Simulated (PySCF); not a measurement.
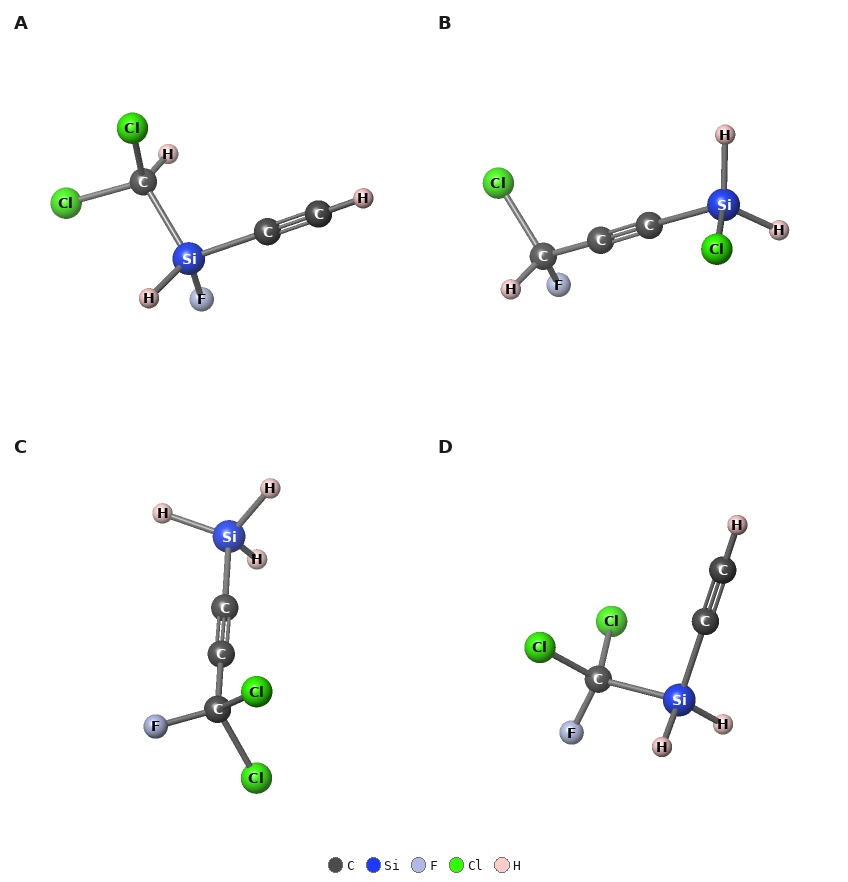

4 stationary structures of one formula. Geometries: GFN2-xTB. Electronic energies: B3LYP/def2-SVPD (PySCF 2.14.0), without zero-point energy. No frequency run is at hand to confirm each as a minimum. Each is one conformer, not always the lowest.

### How are they related?

They are constitutional isomers of C3H3Cl2FSi: A `C#C[Si@H](F)C(Cl)Cl`, B `F[C@H](Cl)C#C[SiH2]Cl`, C `FC(Cl)(Cl)C#C[SiH3]`, D `C#C[SiH2]C(F)(Cl)Cl`.

### Which is lowest in energy, and by how much?

A is lowest; B lies 9.9 kcal/mol above it, D lies 45.9 kcal/mol above it, C lies 48.3 kcal/mol above it.

The geometry is semi-empirical. Around Si such bond lengths and angles can be off by a tenth of an ångström or more and by several degrees, and values that hang on the shape move with them.

Cost: 4 timed runs behind this (TDDFT B3LYP/def2-SVPD; inputs of 10 atoms) took 29 to 34 s of wall time each, on one thread of Arm Neoverse V1. The hosts were shared, so the times are rough.
